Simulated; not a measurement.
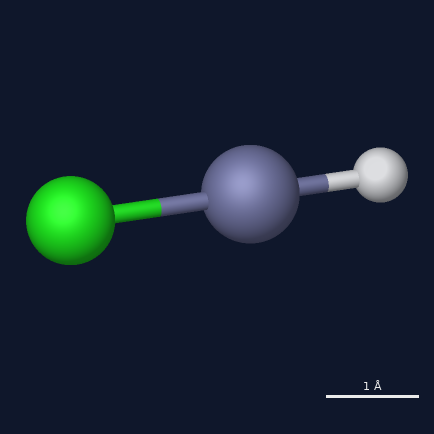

Ball-and-stick drawing of a structure. Colours: zinc blue, chlorine green, hydrogen white.

The geometry was computed by an optimisation with PBE0-D4/def2-TZVP.

What does the picture show?

The molecule is ClHZn. The point group is C∞v. All atoms lie on one line. Coordination: 1 Zn linear.

The parts below concern this one geometry. Atoms keep their numbers from picture to picture.

### Vibrations

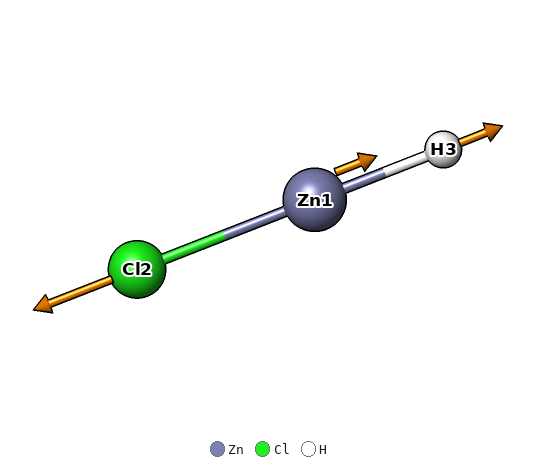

The arrows show one normal mode. Harmonic vibrations computed with RKS PBE0-D4/def2-TZVP at a stationary point of the same level.

Question: What kind of motion is it?

Answer: Mostly Zn–Cl stretching.

Question: At what wavenumber does it lie?

Answer: 423 cm⁻¹; it is mode 1 of 4 counted from the lowest.

### Electronic properties

Level of theory: RKS PBE0-D4/def2-TZVPP.

Question: Estimate the HOMO energy (Kohn–Sham orbital).

Answer: −8.89 eV.

Question: Estimate the HOMO–LUMO gap.

Answer: 8.29 eV.

### Charges

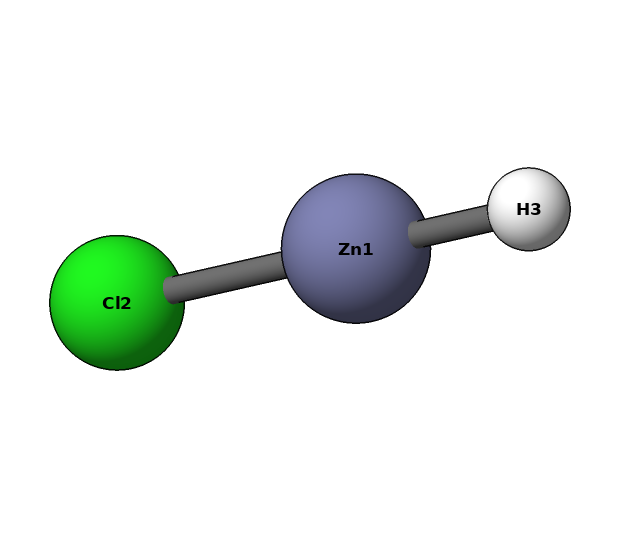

The questions are on Mulliken charges. Level of theory: RKS PBE0-D4/def2-TZVP.

Give the Mulliken charges atom by atom.

| atom | value (e) |
| --- | --- |
| Zn1 | 0.37 |
| Cl2 | −0.36 |
| H3 | −0.01 |

### Dipole moment

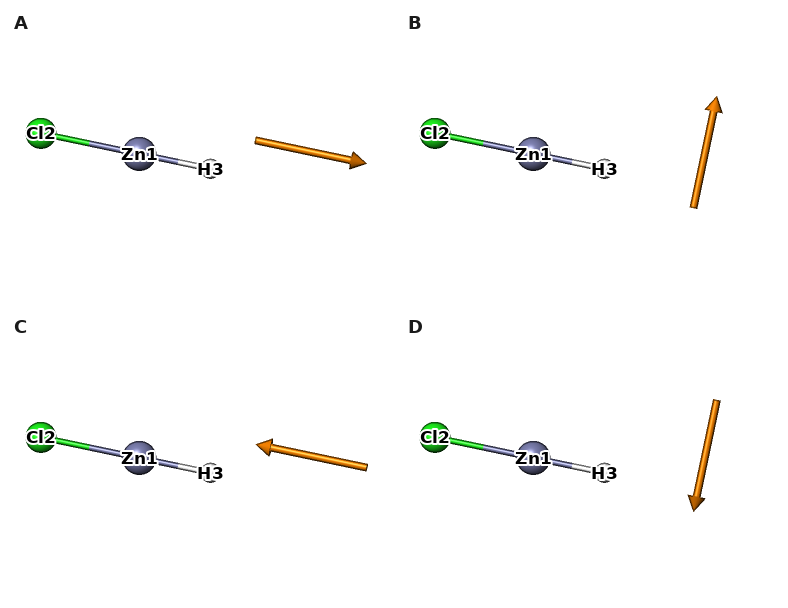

The same molecule four times, each with an arrow. Method: RKS PBE0-D4/def2-TZVP.

Question: Which arrow points along the dipole moment, from the negative to the positive end?

Answer: A. The dipole moment is 1.75 D; it points from the side of Cl2 to the side of H3 (the outermost atoms at the two ends).

Mulliken values depend strongly on the basis set and can even reverse the polarity of a bond.

Wall time of the runs with 3 atoms in the input: PBE0-D4/def2-TZVPP, 1.2 s; PBE0-D4/def2-TZVP relaxation, 6.5 s; PBE0-D4/def2-TZVP vibrational analysis, 18 s. They ran on 4 threads (processor not recorded). The times give a sense of scale, and aren't a controlled comparison. The program was a development build.
